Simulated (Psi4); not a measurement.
# CH2FN (SMILES [H]/N=C/F), step by step

We compute a structure relaxation (wB97X-D/6-31+G*), then the harmonic vibrations of CH2FN. 

Program for the calculation: Psi4 1.11.

## 1. Starting point

The species is CH2FN (5 atoms), meant as a singlet with charge 0. As SMILES, `[H]/N=C/F`. The coordinates come from a PBE0-D4/def2-TZVP relaxation. The run starts from this shape.

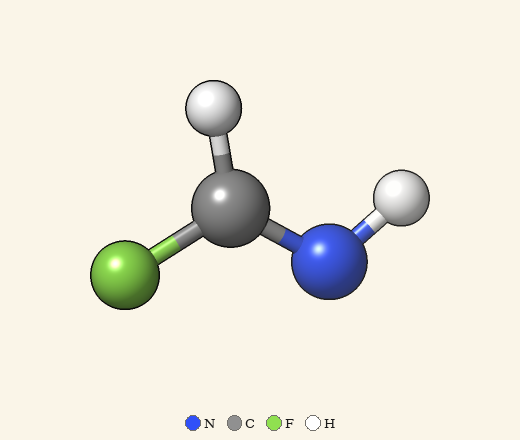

The structure, seen from a chosen angle (nitrogen blue, carbon grey, fluorine green, hydrogen white).

## 2. A geometry optimisation at wB97X-D/6-31+G(d) (density fitting, Cartesian functions) (run 1)

ch2fn_ase.py

```python
import numpy as np
from ase.calculators.psi4 import Psi4
from ase import Atoms
from ase.optimize import FIRE

a = Atoms(['N', 'C', 'F', 'H', 'H'], positions=[
    [-0.719900, -0.454400, -0.439800],
    [0.296500, -0.034500, 0.137300],
    [1.242400, -0.884800, 0.520800],
    [-1.343900, 0.314100, -0.667300],
    [0.574800, 0.986000, 0.407600],
])
calc = Psi4(atoms=a, method='wb97x-d', basis='6-31+G*', memory='1600MB', num_threads=1, charge=0, multiplicity=1, label='calc')
a.calc = calc

opt = FIRE(a)
done = opt.run(fmax=0.01, steps=60)
print('converged:', done)
for s, p in zip(a.symbols, a.positions):
    print(f'{s:2s} {p[0]:12.6f} {p[1]:12.6f} {p[2]:12.6f}')
```

Started as:

```console
$ python ch2fn_ase.py
```

calc.dat:

```text
[...]
  Running in c1 symmetry.
[...]
  Nuclear repulsion =   68.183846632026530
[...]
  Multiplicity = 1
[...]
  Nalpha       = 12
  Nbeta        = 12
[...]
    Number of basis functions: 61
[...]
   @DF-RKS iter   1:  -193.66824585838512   -4.15078e-01   9.99769e-03 DIIS/ADIIS
[...]
   @DF-RKS iter  11:  -193.82688351912904   -3.89377e-12   5.08614e-09 DIIS
[...]
    Orbital Energies [Eh]
    ---------------------
    Doubly Occupied:
       1A    -24.868389     2A    -14.471340     3A    -10.443253
       4A     -1.356967     5A     -1.037885     6A     -0.749826
       7A     -0.666362     8A     -0.603086     9A     -0.580705
      10A     -0.506398    11A     -0.419215    12A     -0.398901
[...]
  @DF-RKS Final Energy:  -193.82688351912904
   => Energetics <=
    Nuclear Repulsion Energy =             68.1838466320265297
    One-Electron Energy =                -400.6545464806343375
    Two-Electron Energy =                 155.0236225564049164
    DFT Exchange-Correlation Energy =     -16.3793049791935772
    Empirical Dispersion Energy =          -0.0005012477325443
    VV10 Nonlocal Energy =                  0.0000000000000000
    Total Energy =                       -193.8268835191290407
[...]
 Multipole Moments:
 ------------------------------------------------------------------------------------
     Multipole            Electronic (a.u.)      Nuclear  (a.u.)        Total (a.u.)
 ------------------------------------------------------------------------------------
 L = 1.  Multiply by 2.5417464519 to convert [e a0] to [Debye]
 Dipole X            :          2.0743502           -2.2238737           -0.1495234
 Dipole Y            :         -1.2670673            2.5008633            1.2337959
 Dipole Z            :          0.9150402           -0.8394965            0.0755437
 Magnitude           :                                                    1.2451171
[...]
  -Total Gradient:
     Atom            X                  Y                   Z
    ------   -----------------  -----------------  -----------------
       1       -0.000086177527     0.000067904370    -0.000036275119
       2        0.000136898610     0.000008514982     0.000074247497
       3        0.000125589641     0.000045181170     0.000069514475
       4        0.000043704510     0.000124046234     0.000037306394
       5       -0.000039679859    -0.000061352540    -0.000028780227
[...]
```

On the terminal:

```text
Step     Time          Energy          fmax
FIRE:    0 hh:mm:ss    -5274.293942        0.599150
FIRE:    1 hh:mm:ss    -5274.296795        0.395885
FIRE:    2 hh:mm:ss    -5274.297375        0.242566
FIRE:    3 hh:mm:ss    -5274.297779        0.103036
FIRE:    4 hh:mm:ss    -5274.297676        0.234875
FIRE:    5 hh:mm:ss    -5274.297738        0.212143
FIRE:    6 hh:mm:ss    -5274.297839        0.169165
FIRE:    7 hh:mm:ss    -5274.297940        0.110659
FIRE:    8 hh:mm:ss    -5274.298006        0.045694
FIRE:    9 hh:mm:ss    -5274.298020        0.056112
FIRE:   10 hh:mm:ss    -5274.298021        0.054866
FIRE:   11 hh:mm:ss    -5274.298024        0.052416
FIRE:   12 hh:mm:ss    -5274.298027        0.048837
FIRE:   13 hh:mm:ss    -5274.298031        0.045541
FIRE:   14 hh:mm:ss    -5274.298036        0.044154
FIRE:   15 hh:mm:ss    -5274.298040        0.042573
FIRE:   16 hh:mm:ss    -5274.298045        0.040845
FIRE:   17 hh:mm:ss    -5274.298051        0.038824
FIRE:   18 hh:mm:ss    -5274.298056        0.036533
FIRE:   19 hh:mm:ss    -5274.298062        0.034049
FIRE:   20 hh:mm:ss    -5274.298069        0.031481
FIRE:   21 hh:mm:ss    -5274.298075        0.028948
FIRE:   22 hh:mm:ss    -5274.298083        0.026821
FIRE:   23 hh:mm:ss    -5274.298092        0.024292
FIRE:   24 hh:mm:ss    -5274.298101        0.022112
FIRE:   25 hh:mm:ss    -5274.298111        0.019862
FIRE:   26 hh:mm:ss    -5274.298117        0.017367
FIRE:   27 hh:mm:ss    -5274.298123        0.019902
FIRE:   28 hh:mm:ss    -5274.298128        0.018902
FIRE:   29 hh:mm:ss    -5274.298132        0.015388
FIRE:   30 hh:mm:ss    -5274.298136        0.016373
FIRE:   31 hh:mm:ss    -5274.298137        0.016454
FIRE:   32 hh:mm:ss    -5274.298137        0.015596
FIRE:   33 hh:mm:ss    -5274.298139        0.015144
FIRE:   34 hh:mm:ss    -5274.298140        0.014486
FIRE:   35 hh:mm:ss    -5274.298141        0.013644
FIRE:   36 hh:mm:ss    -5274.298143        0.012650
FIRE:   37 hh:mm:ss    -5274.298144        0.011553
FIRE:   38 hh:mm:ss    -5274.298146        0.011583
FIRE:   39 hh:mm:ss    -5274.298147        0.010977
FIRE:   40 hh:mm:ss    -5274.298149        0.008020
converged: True
N     -0.724960    -0.456653    -0.442811
C      0.296581    -0.032286     0.137661
F      1.249016    -0.888362     0.523814
H     -1.349747     0.314586    -0.670170
H      0.576793     0.986880     0.408690
```

Wall time 87 s (1 thread of AMD EPYC 9R45 (Zen 5), shared host); peak memory 1 GiB.

Steps, from the record of the run:

```tsv
step	energy from the first frame kept (eV)	largest force (eV/Å)
0	0.0000	0.5992
2	-0.0034	0.2426
4	-0.0037	0.2349
6	-0.0039	0.1692
8	-0.0041	0.0457
10	-0.0041	0.0549
12	-0.0041	0.0488
14	-0.0041	0.0442
16	-0.0041	0.0408
18	-0.0041	0.0365
20	-0.0041	0.0315
22	-0.0041	0.0268
24	-0.0042	0.0221
26	-0.0042	0.0174
28	-0.0042	0.0189
30	-0.0042	0.0164
32	-0.0042	0.0156
34	-0.0042	0.0145
36	-0.0042	0.0127
38	-0.0042	0.0116
40	-0.0042	0.0080
```

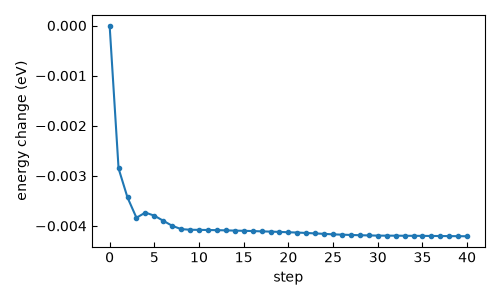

Energy along the run.

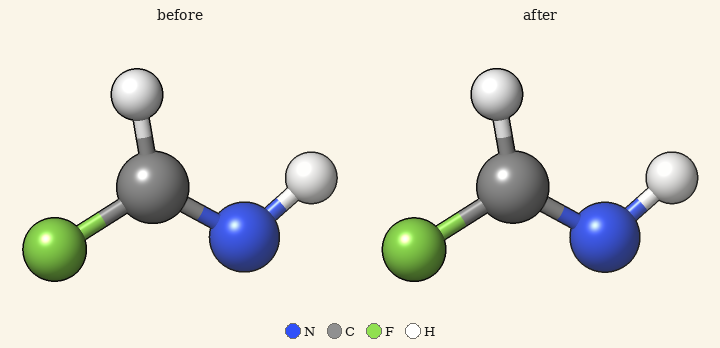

Before and after, at one scale.

After the run. Bond lengths: N1–C2 1.249 Å, C2–F3 1.338 Å, N1–H4 1.018 Å, C2–H5 1.091 Å. Angles: N1–C2–F3 119.9°, N1–C2–H5 130.0°, F3–C2–H5 110.1°, C2–N1–H4 110.4°.

## 3. The harmonic vibrations at wB97X-D/6-31+G(d) (density fitting, Cartesian functions) (run 2)

ch2fn.sdf

```

     RDKit          3D

  5  4  0  0  0  0  0  0  0  0999 V2000
   -0.7261   -0.4551   -0.4432 N   0  0  0  0  0  0  0  0  0  0  0  0
    0.2955   -0.0308    0.1373 C   0  0  0  0  0  0  0  0  0  0  0  0
    1.2479   -0.8868    0.5234 F   0  0  0  0  0  0  0  0  0  0  0  0
   -1.3509    0.3161   -0.6705 H   0  0  0  0  0  0  0  0  0  0  0  0
    0.5757    0.9884    0.4083 H   0  0  0  0  0  0  0  0  0  0  0  0
  2  1  2  0
  3  2  1  0
  4  1  1  0
  5  2  1  0
M  END
$$$$
```

run.py

```python
import numpy as np
from ase.calculators.psi4 import Psi4
from ase.io import read
from ase.vibrations import Vibrations

atoms = read('ch2fn.sdf')
calc = Psi4(atoms=atoms, method='wb97x-d', basis='6-31+G*', memory='1600MB', num_threads=1, charge=0, multiplicity=1, label='ch2fn', reference='rks')
atoms.calc = calc

vib = Vibrations(atoms, delta=0.005)
vib.run()
vib.summary()
```

Started as:

```console
$ python run.py
```

ch2fn.dat:

```text
[...]
  Running in c1 symmetry.
[...]
  Nuclear repulsion =   68.179851794767615
[...]
  Multiplicity = 1
[...]
  Nalpha       = 12
  Nbeta        = 12
[...]
    Number of basis functions: 61
[...]
   @DF-RKS iter   1:  -193.66818245088635   -4.15396e-01   9.99962e-03 DIIS/ADIIS
[...]
   @DF-RKS iter  11:  -193.82688147606180   -3.83693e-12   5.10559e-09 DIIS
[...]
    Orbital Energies [Eh]
    ---------------------
    Doubly Occupied:
       1A    -24.868373     2A    -14.471380     3A    -10.443378
       4A     -1.357004     5A     -1.037864     6A     -0.749767
       7A     -0.666241     8A     -0.603021     9A     -0.580724
      10A     -0.506327    11A     -0.419209    12A     -0.398938
[...]
  @DF-RKS Final Energy:  -193.82688147606180
   => Energetics <=
    Nuclear Repulsion Energy =             68.1798517947676146
    One-Electron Energy =                -400.6469782322658375
    Two-Electron Energy =                 155.0197197598305650
    DFT Exchange-Correlation Energy =     -16.3789732117498517
    Empirical Dispersion Energy =          -0.0005015866442735
    VV10 Nonlocal Energy =                  0.0000000000000000
    Total Energy =                       -193.8268814760618000
[...]
 Multipole Moments:
 ------------------------------------------------------------------------------------
     Multipole            Electronic (a.u.)      Nuclear  (a.u.)        Total (a.u.)
 ------------------------------------------------------------------------------------
 L = 1.  Multiply by 2.5417464519 to convert [e a0] to [Debye]
 Dipole X            :          2.0737870           -2.2238889           -0.1501019
 Dipole Y            :         -1.2676805            2.5008015            1.2331210
 Dipole Z            :          0.9118337           -0.8348298            0.0770039
 Magnitude           :                                                    1.2446074
[...]
  -Total Gradient:
     Atom            X                  Y                   Z
    ------   -----------------  -----------------  -----------------
       1       -0.000301328218    -0.000081288304     0.000100530470
       2        0.000054477237    -0.000669679627    -0.000582268548
       3        0.000039386651     0.000212586466     0.000147317440
       4        0.000092098665     0.000107536548    -0.000010655395
       5        0.000303679486     0.000615684716     0.000453604736
[...]
```

Standard output:

```text
---------------------
  #    meV     cm^-1
---------------------
  0    2.1i     16.8i
  1    1.0i      7.7i
  2    0.9i      7.4i
  3    0.5i      4.4i
  4    0.6       5.0
  5    0.7       6.0
  6   78.3     631.8
  7  108.0     871.1
  8  126.8    1022.9
  9  129.9    1047.4
 10  156.6    1263.4
 11  175.7    1417.4
 12  221.8    1788.6
 13  394.0    3178.1
 14  443.4    3576.6
---------------------
Zero-point energy: 0.918 eV
```

It took 66 s on 1 thread of AMD EPYC 9R45 (Zen 5), shared host; peak memory 0.89 GiB.

## 4. What came out

| quantity | value |
| --- | --- |
| run 1, wB97X-D/6-31+G*: total energy at the end | -193.82688 Eh |
| run 1, wB97X-D/6-31+G*: dipole moment | 3.16 D |
| run 1, wB97X-D/6-31+G*: HOMO energy | -10.85 eV |
| run 1, wB97X-D/6-31+G*: LUMO energy | 1.51 eV |
| run 1, wB97X-D/6-31+G*: HOMO–LUMO gap | 12.37 eV |
| run 1, wB97X-D/6-31+G*: dispersion energy | -1.32 kJ/mol |

In words: The optimisation (run 1, wB97X-D/6-31+G*) took 40 steps and changed the energy by -0.004 eV.
